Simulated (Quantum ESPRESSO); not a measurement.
# 1T-HfSSe, 1 layer, stepped through biaxial strain, part 4 of 7

Wanted: a table for 1T-HfSSe, 1 layer against biaxial strain, and what can be fitted to it.

Quantum ESPRESSO 7.5; plane-wave DFT, PBE, GBRV ultrasoft pseudopotentials.

So far. Step 2 (Relaxing cell and ions of the reference):  The last row is no step: it is a fresh SCF in the final cell with a new plane-wave basis, +0 meV from the row before. Step 3 (Relaxing the ions, -4 %): The relaxation lowers the energy by 18 meV an atom.

### 6. Bands along a path, -4 %

Bands along a path place the edges.

The input, m0.bands.in:

```
&control
  prefix = 'm0.bands'
  outdir = './out'
  pseudo_dir = './pseudo'
  calculation = 'bands'
  tefield = .true.
  dipfield = .true.
/
&system
  ibrav = 0
  nat = 3
  ntyp = 3
  ecutwfc = 40
  ecutrho = 200
  occupations = 'smearing'
  smearing = 'fd'
  degauss = 0.002
  edir = 3
  emaxpos = 0.97
  eopreg = 0.04
  eamp = 0.0
  nbnd = 18
/
&electrons
  conv_thr = 1e-07
  mixing_beta = 0.4
  electron_maxstep = 120
  mixing_mode = 'plain'
/
ATOMIC_SPECIES
  Se  78.9710  se_pbe_v1.uspp.F.UPF
  Hf  178.4900  hf_pbe_v1.uspp.F.UPF
  S   32.0600  s_pbe_v1.4.uspp.F.UPF
CELL_PARAMETERS angstrom
  3.56508485568000 0.00000000000000 0.00000000000000
  -1.78254242784000 3.08745405120000 0.00000000000000
  0.00000000000000 0.00000000000000 18.36212157500000
ATOMIC_POSITIONS crystal
  Se  0.666666666700 0.333333333300 0.414588349200
  Hf  0.000000000000 0.000000000000 0.506312069800
  S   0.333333333300 0.666666666700 0.585708400700
K_POINTS crystal_b
4
  0.0000000000 0.0000000000 0.0000000000 12
  0.5000000000 0.0000000000 0.0000000000 12
  0.3333333333 0.3333333333 0.0000000000 12
  0.0000000000 0.0000000000 0.0000000000 1
```

Run with:

```bash
> cp -r out/m0.scf.save out/m0.bands.save
> cp out/m0.scf.xml out/m0.bands.xml
> OMP_NUM_THREADS=1 mpirun -n 4 pw.x -nk 4 -in m0.bands.in > m0.bands.out
```

Log:

```text
[banner, memory and clock lines left out]
Program PWSCF v.7.5 starts

          URL

     Presently no symmetry can be used with electric field

     Atomic positions and unit cell read from directory:
     ./out/m0.bands.save/

     G-vector sticks info

     bravais-lattice index     =            0
     lattice parameter (alat)  =       6.7370  a.u.
     unit-cell volume          =    1363.9229 (a.u.)^3
     number of atoms/cell      =            3
     number of atomic types    =            3
     number of electrons       =        24.00
     number of Kohn-Sham states=           18
     kinetic-energy cutoff     =      40.0000  Ry
     charge density cutoff     =     200.0000  Ry
     Exchange-correlation=  SLA  PW   PBX  PBC
                           (   1   4   3   4   0   0   0)

     celldm(1)=   6.737034  celldm(2)=   0.000000  celldm(3)=   0.000000
     celldm(4)=   0.000000  celldm(5)=   0.000000  celldm(6)=   0.000000

     crystal axes: (cart. coord. in units of alat)
               a(1) = (   1.000000   0.000000   0.000000 )
               a(2) = (  -0.500000   0.866025   0.000000 )
               a(3) = (   0.000000   0.000000   5.150543 )

     reciprocal axes: (cart. coord. in units 2 pi/alat)
               b(1) = (  1.000000  0.577350 -0.000000 )
               b(2) = (  0.000000  1.154701  0.000000 )
               b(3) = (  0.000000 -0.000000  0.194154 )

     PseudoPot. # 1 for Se read from file:
     ./pseudo/se_pbe_v1.uspp.F.UPF
     Pseudo is Ultrasoft + core correction, Zval =  6.0
     Generated by new atomic code, or converted to UPF format
     Using radial grid of  877 points,  6 beta functions with:
                l(1) =   0
                l(2) =   0
                l(3) =   1
                l(4) =   1
                l(5) =   2
                l(6) =   2
     Q(r) pseudized with  8 coefficients,  rinner =    1.300   1.300   1.300
                                                       1.300   1.300

     PseudoPot. # 2 for Hf read from file:
     ./pseudo/hf_pbe_v1.uspp.F.UPF
     Pseudo is Ultrasoft + core correction, Zval = 12.0
     Generated by new atomic code, or converted to UPF format
     Using radial grid of  921 points,  8 beta functions with:
                l(1) =   0
                l(2) =   0
                l(3) =   0
                l(4) =   1
                l(5) =   1
                l(6) =   2
                l(7) =   2
                l(8) =   3
     Q(r) pseudized with  6 coefficients,  rinner =    1.200   1.200   1.200
                                                       1.200   1.200   1.200
                                                       1.200

     PseudoPot. # 3 for S  read from file:
     ./pseudo/s_pbe_v1.4.uspp.F.UPF
     Pseudo is Ultrasoft + core correction, Zval =  6.0
     Generated by new atomic code, or converted to UPF format
     Using radial grid of  907 points,  6 beta functions with:
                l(1) =   0
                l(2) =   0
                l(3) =   1
                l(4) =   1
                l(5) =   2
                l(6) =   2
     Q(r) pseudized with  8 coefficients,  rinner =    1.300   1.300   1.300
                                                       1.300   1.300

     atomic species   valence    mass     pseudopotential
     Se                6.00    78.97100     Se( 1.00)
     Hf               12.00   178.49000     Hf( 1.00)
     S                 6.00    32.06000     S ( 1.00)

     No symmetry found

   Cartesian axes

     site n.     atom                  positions (alat units)
         1        Se     tau(   1) = (   0.5000000   0.2886751   2.1353550  )
         2        Hf     tau(   2) = (   0.0000000   0.0000000   2.6077819  )
         3        S      tau(   3) = (  -0.0000000   0.5773503   3.0167161  )

     number of k points=    37  Fermi-Dirac smearing, width (Ry)=  0.0020
                       cart. coord. in units 2pi/alat
        k(    1) = (   0.0000000   0.0000000   0.0000000), wk =   0.0540541
        k(    2) = (   0.0416667   0.0240563   0.0000000), wk =   0.0540541
        k(    3) = (   0.0833333   0.0481125   0.0000000), wk =   0.0540541
        k(    4) = (   0.1250000   0.0721688   0.0000000), wk =   0.0540541
        k(    5) = (   0.1666667   0.0962250   0.0000000), wk =   0.0540541
        k(    6) = (   0.2083333   0.1202813   0.0000000), wk =   0.0540541
        k(    7) = (   0.2500000   0.1443376   0.0000000), wk =   0.0540541
        k(    8) = (   0.2916667   0.1683938   0.0000000), wk =   0.0540541
        k(    9) = (   0.3333333   0.1924501   0.0000000), wk =   0.0540541
        k(   10) = (   0.3750000   0.2165064   0.0000000), wk =   0.0540541
        k(   11) = (   0.4166667   0.2405626   0.0000000), wk =   0.0540541
        k(   12) = (   0.4583333   0.2646189   0.0000000), wk =   0.0540541
        k(   13) = (   0.5000000   0.2886751   0.0000000), wk =   0.0540541
        k(   14) = (   0.4861111   0.3127314   0.0000000), wk =   0.0540541
        k(   15) = (   0.4722222   0.3367877   0.0000000), wk =   0.0540541
        k(   16) = (   0.4583333   0.3608439   0.0000000), wk =   0.0540541
        k(   17) = (   0.4444444   0.3849002   0.0000000), wk =   0.0540541
        k(   18) = (   0.4305556   0.4089564   0.0000000), wk =   0.0540541
        k(   19) = (   0.4166667   0.4330127   0.0000000), wk =   0.0540541
        k(   20) = (   0.4027778   0.4570690   0.0000000), wk =   0.0540541
        k(   21) = (   0.3888889   0.4811252   0.0000000), wk =   0.0540541
        k(   22) = (   0.3750000   0.5051815   0.0000000), wk =   0.0540541
        k(   23) = (   0.3611111   0.5292377   0.0000000), wk =   0.0540541
        k(   24) = (   0.3472222   0.5532940   0.0000000), wk =   0.0540541
        k(   25) = (   0.3333333   0.5773503   0.0000000), wk =   0.0540541
        k(   26) = (   0.3055556   0.5292377   0.0000000), wk =   0.0540541
        k(   27) = (   0.2777778   0.4811252   0.0000000), wk =   0.0540541
        k(   28) = (   0.2500000   0.4330127   0.0000000), wk =   0.0540541
        k(   29) = (   0.2222222   0.3849002   0.0000000), wk =   0.0540541
        k(   30) = (   0.1944444   0.3367877   0.0000000), wk =   0.0540541
        k(   31) = (   0.1666667   0.2886751   0.0000000), wk =   0.0540541
        k(   32) = (   0.1388889   0.2405626   0.0000000), wk =   0.0540541
        k(   33) = (   0.1111111   0.1924501   0.0000000), wk =   0.0540541
        k(   34) = (   0.0833333   0.1443376   0.0000000), wk =   0.0540541
        k(   35) = (   0.0555556   0.0962250   0.0000000), wk =   0.0540541
        k(   36) = (   0.0277778   0.0481125   0.0000000), wk =   0.0540541
[...]
3.6801   4.0674

          k = 0.1250 0.0722 0.0000 (  5813 PWs)   bands (ev):

   -63.2098 -31.8811 -31.8195 -31.7931 -14.2758 -13.2349  -5.5649  -4.1688
    -3.5809  -2.2611  -1.9135  -1.2526   0.6108   1.3044   1.4296   3.4441
     3.6930   4.1615

          k = 0.1667 0.0962 0.0000 (  5832 PWs)   bands (ev):

   -63.2090 -31.8764 -31.8433 -31.7985 -14.1411 -13.2175  -5.4068  -4.3964
    -3.5487  -2.6758  -2.0079  -1.4609   0.4503   1.5752   1.6217   3.3377
     3.9060   4.1735

          k = 0.2083 0.1203 0.0000 (  5832 PWs)   bands (ev):

   -63.2079 -31.8744 -31.8673 -31.8048 -13.9803 -13.1949  -5.2401  -4.5846
    -3.5257  -3.2326  -2.0201  -1.6377   0.2602   1.8079   1.8309   3.3733
     4.1642   4.2237

          k = 0.2500 0.1443 0.0000 (  5812 PWs)   bands (ev):

   -63.2068 -31.9013 -31.8636 -31.8115 -13.8045 -13.1652  -5.1496  -4.6766
    -3.7242  -3.5204  -2.1077  -1.7712   0.0658   1.9998   2.0654   3.5541
     4.3106   4.4674

          k = 0.2917 0.1684 0.0000 (  5836 PWs)   bands (ev):

   -63.2057 -31.9307 -31.8575 -31.8183 -13.6304 -13.1230  -5.2549  -4.6417
    -4.0420  -3.5358  -2.2661  -1.8597  -0.1076   2.2088   2.2826   3.8521
     4.4205   4.8129

          k = 0.3333 0.1925 0.0000 (  5846 PWs)   bands (ev):

   -63.2047 -31.9578 -31.8518 -31.8246 -13.4818 -13.0583  -5.5012  -4.6522
    -4.0735  -3.5679  -2.4608  -1.9101  -0.2461   2.4405   2.4882   4.2331
     4.5345   5.1103

          k = 0.3750 0.2165 0.0000 (  5840 PWs)   bands (ev):

   -63.2039 -31.9810 -31.8467 -31.8299 -13.3805 -12.9652  -5.7914  -4.6835
    -3.9655  -3.6074  -2.6390  -1.9340  -0.3489   2.6806   2.6925   4.6355
     4.6559   4.8897

          k = 0.4167 0.2406 0.0000 (  5840 PWs)   bands (ev):

   -63.2032 -31.9988 -31.8429 -31.8340 -13.3250 -12.8631  -6.0463  -4.6707
    -3.8977  -3.6438  -2.7465  -1.9429  -0.4202   2.8463   2.9499   4.5599
     4.7121   5.0910

          k = 0.4583 0.2646 0.0000 (  5848 PWs)   bands (ev):

   -63.2028 -32.0099 -31.8405 -31.8366 -13.2990 -12.7856  -6.2165  -4.6327
    -3.9041  -3.6690  -2.7751  -1.9451  -0.4631   2.9621   3.1718   4.3645
     4.7590   4.7956

          k = 0.5000 0.2887 0.0000 (  5838 PWs)   bands (ev):

   -63.2026 -32.0137 -31.8397 -31.8374 -13.2913 -12.7570  -6.2760  -4.6114
    -3.9216  -3.6780  -2.7742  -1.9454  -0.4776   3.0042   3.2686   4.3011
     4.6614   4.7747

          k = 0.4861 0.3127 0.0000 (  5846 PWs)   bands (ev):

   -63.2026 -32.0131 -31.8396 -31.8385 -13.2875 -12.7577  -6.2662  -4.6151
    -3.9180  -3.6830  -2.7730  -2.0111  -0.4225   2.9846   3.2541   4.3298
     4.6257   4.8102

          k = 0.4722 0.3368 0.0000 (  5848 PWs)   bands (ev):

   -63.2026 -32.0115 -31.8419 -31.8393 -13.2760 -12.7596  -6.2367  -4.6261
    -3.9084  -3.6957  -2.7717  -2.1819  -0.2814   2.9337   3.2105   4.4064
     4.5335   4.9139

          k = 0.4583 0.3608 0.0000 (  5854 PWs)   bands (ev):

   -63.2025 -32.0087 -31.8473 -31.8390 -13.2576 -12.7628  -6.1880  -4.6444
    -3.8968  -3.7090  -2.7777  -2.4093  -0.0954   2.8668   3.1378   4.4060
     4.5185   5.0796

          k = 0.4444 0.3849 0.0000 (  5852 PWs)   bands (ev):

   -63.2024 -32.0048 -31.8546 -31.8384 -13.2329 -12.7670  -6.1208  -4.6699
    -3.8921  -3.7121  -2.8147  -2.6400   0.1090   2.7959   3.0381   4.2797
     4.6386   5.2964

          k = 0.4306 0.4090 0.0000 (  5848 PWs)   bands (ev):

   -63.2023 -32.0000 -31.8635 -31.8378 -13.2033 -12.7721  -6.0360  -4.7015
    -3.9066  -3.6955  -2.9766  -2.7590   0.3196   2.7250   2.9153   4.1686
     4.7588   5.5505

          k = 0.4167 0.4330 0.0000 (  5840 PWs)   bands (ev):

   -63.2021 -31.9941 -31.8738 -31.8371 -13.1704 -12.7776  -5.9349  -4.7377
    -3.9522  -3.6592  -3.1941  -2.8126   0.5323   2.6507   2.7759   4.0899
     4.8638   5.8291

          k = 0.4028 0.4571 0.0000 (  5836 PWs)   bands (ev):

   -63.2020 -31.9874 -31.8851 -31.8363 -13.1362 -12.7831  -5.8190  -4.7764
    -4.0450  -3.6095  -3.3660  -2.8713   0.7466   2.5630   2.6305   4.0557
     4.9389   6.0997

          k = 0.3889 0.4811 0.0000 (  5839 PWs)   bands (ev):

   -63.2019 -31.9799 -31.8971 -31.8356 -13.1033 -12.7877  -5.6905  -4.8164
    -4.1926  -3.5526  -3.4641  -2.9421   0.9634   2.4388   2.5046   4.0719
     4.9702   6.1171

          k = 0.3750 0.5052 0.0000 (  5847 PWs)   bands (ev):

   -63.2017 -31.9717 -31.9093 -31.8350 -13.0745 -12.7908  -5.5522  -4.8589
    -4.3707  -3.5086  -3.4851  -3.0227   1.1831   2.2878   2.3951   4.1376
     4.9463   6.0749

          k = 0.3611 0.5292 0.0000 (  5837 PWs)   bands (ev):

   -63.2016 -31.9630 -31.9212 -31.8345 -13.0525 -12.7917  -5.4082  -4.9119
    -4.5378  -3.5092  -3.4271  -3.1076   1.4032   2.1395   2.2843   4.2465
     4.8634   6.0359

          k = 0.3472 0.5533 0.0000 (  5829 PWs)   bands (ev):

   -63.2016 -31.9538 -31.9324 -31.8341 -13.0391 -12.7907  -5.2667  -4.9919
    -4.6508  -3.5001  -3.3690  -3.1871   1.6087   2.0150   2.1758   4.3889
     4.7307   6.0139

          k = 0.3333 0.5774 0.0000 (  5817 PWs)   bands (ev):

   -63.2016 -31.9469 -31.9400 -31.8339 -13.0348 -12.7897  -5.1721  -5.0682
    -4.6872  -3.4940  -3.3358  -3.2301   1.7127   1.9732   2.1035   4.5279
     4.5929   6.0079

          k = 0.3056 0.5292 0.0000 (  5823 PWs)   bands (ev):

   -63.2017 -31.9606 -31.9228 -31.8345 -13.0491 -12.8004  -5.3565  -4.9344
    -4.5644  -3.5273  -3.4003  -3.1155   1.5508   1.8277   2.4471   4.1993
     4.9283   6.0211

          k = 0.2778 0.4811 0.0000 (  5811 PWs)   bands (ev):

   -63.2020 -31.9698 -31.9023 -31.8364 -13.0855 -12.8464  -5.4781  -4.8660
    -4.3175  -3.5495  -3.4888  -2.9292   1.3534   1.6637   2.8615   3.9070
     5.2279   6.0533

          k = 0.2500 0.4330 0.0000 (  5817 PWs)   bands (ev):

   -63.2026 -31.9701 -31.8822 -31.8396 -13.1442 -12.9313  -5.4668  -4.8261
    -4.1065  -3.6518  -3.4182  -2.7109   1.1654   1.5360   3.0961   3.7565
     5.2744   6.0826

          k = 0.2222 0.3849 0.0000 (  5799 PWs)   bands (ev):

   -63.2035 -31.9610 -31.8634 -31.8439 -13.2470 -13.0263  -5.3374  -4.7876
    -4.0188  -3.7542  -3.1892  -2.4762   0.9955   1.4211   3.1334   3.6456
     5.0240   5.7210

          k = 0.1944 0.3368 0.0000 (  5803 PWs)   bands (ev):

   -63.2046 -31.9432 -31.8531 -31.8428 -13.4144 -13.0951  -5.1481  -4.7352
    -4.1259  -3.6337  -2.9177  -2.2460   0.8683   1.3084   3.0237   3.5328
     4.6172   5.2347

          k = 0.1667 0.2887 0.0000 (  5831 PWs)   bands (ev):

   -63.2058 -31.9184 -31.8585 -31.8287 -13.6222 -13.1415  -4.9986  -4.7501
    -4.0686  -3.4538  -2.6320  -2.0474   0.8039   1.2128   2.7215   3.5695
     4.1806   4.7876

          k = 0.1389 0.2406 0.0000 (  5821 PWs)   bands (ev):

   -63.2071 -31.8891 -31.8654 -31.8156 -13.8390 -13.1768  -5.0708  -4.7037
    -3.7938  -3.2345  -2.3307  -1.9027   0.7987   1.1494   2.3534   3.6782
     3.8061   4.3998

          k = 0.1111 0.1925 0.0000 (  5819 PWs)   bands (ev):

   -63.2083 -31.8729 -31.8578 -31.8047 -14.0427 -13.2051  -5.2869  -4.5155
    -3.6153  -2.8355  -2.0774  -1.7642   0.8236   1.1053   1.9954   3.5275
     3.8248   4.0885

          k = 0.0833 0.1443 0.0000 (  5817 PWs)   bands (ev):

   -63.2094 -31.8790 -31.8292 -31.7962 -14.2169 -13.2276  -5.4930  -4.2726
    -3.5851  -2.3283  -1.9955  -1.4767   0.8484   1.0343   1.6618   3.4742
     3.7498   4.0234

          k = 0.0556 0.0962 0.0000 (  5823 PWs)   bands (ev):

   -63.2103 -31.8838 -31.8059 -31.7902 -14.3496 -13.2441  -5.6539  -4.0025
    -3.6065  -2.2836  -1.5602  -1.1441   0.8558   0.9183   1.3463   3.5442
     3.6245   4.0972

          k = 0.0278 0.0481 0.0000 (  5825 PWs)   bands (ev):

   -63.2109 -31.8870 -31.7907 -31.7866 -14.4326 -13.2543  -5.7552  -3.7559
    -3.6325  -2.4502  -1.0299  -0.8844   0.7961   0.8227   1.0859   3.3847
     3.8294   4.0342

          k = 0.0000 0.0000 0.0000 (  5853 PWs)   bands (ev):

   -63.2111 -31.8881 -31.7855 -31.7855 -14.4609 -13.2578  -5.7898  -3.6431
    -3.6430  -2.5409  -0.7834  -0.7834   0.7470   0.7470   1.0049   3.3212
     3.8448   4.0226

     XML data file, pseudopotentials, collected wavefunctions

                                        0.00s GPU  (     671 calls)
[key lines of the parts left out:]
Dipole field         -0.0001 Ry au,
```

Elapsed: 28 s, on 4 MPI ranks of Arm Neoverse V1, shared host; peak memory 0.34 GiB.

This step gave:

- conduction bottom, on the run's zero: -0.4776 eV
- gap by band count: 0.3058 eV

Band numbers count within the set of bands kept for display. Electronic bands along the path, in eV, zero at the highest filled level of the SCF mesh; v1 is the highest filled band, c1 the lowest empty one:

| point | v4 | v3 | v2 | v1 | c1 | c2 | c3 | c4 |
| --- | --- | --- | --- | --- | --- | --- | --- | --- |
| Γ | -2.86 | -1.76 | 0.00 | 0.00 | 1.53 | 1.53 | 1.79 | 4.10 |
| M | -3.14 | -2.89 | -1.99 | -1.16 | 0.31 | 3.79 | 4.05 | 5.08 |
| K | -3.90 | -2.71 | -2.55 | -2.45 | 2.50 | 2.76 | 2.89 | 5.31 |
| Γ | -2.86 | -1.76 | 0.00 | 0.00 | 1.53 | 1.53 | 1.79 | 4.10 |

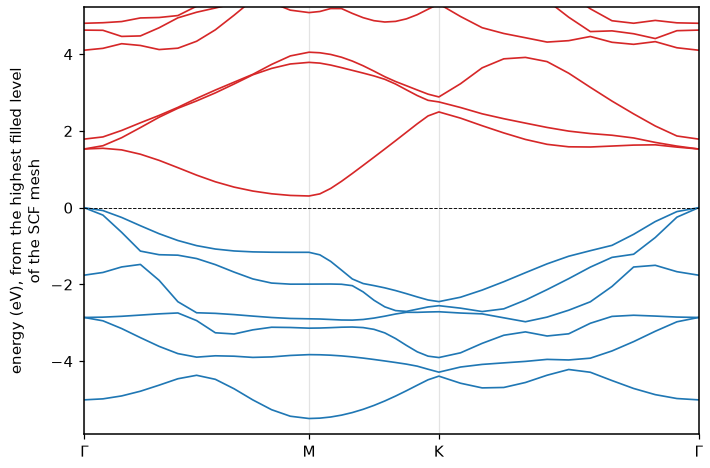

Electronic bands along the path; lines of filled and empty bands in two colours.

Along this path the valence top lies at Γ and the conduction bottom at M.

(Continued in part 5 of 7.)

[Logs are printed without paths, hosts, clocks, repeated set-up lines and the standing remarks that a program may print on its own settings, such as how far it seeks lower states.]

[Hosts, paths, dates, database ids (printed as entryN), source tags and the programs' standing remarks are cut or masked in the printed files.]

[Maps of the electrostatic potential energy from the unnamed code leave out the sawtooth potential of an applied field or a dipole correction, so their vacuum need not be flat; planar profiles and work functions include it.]
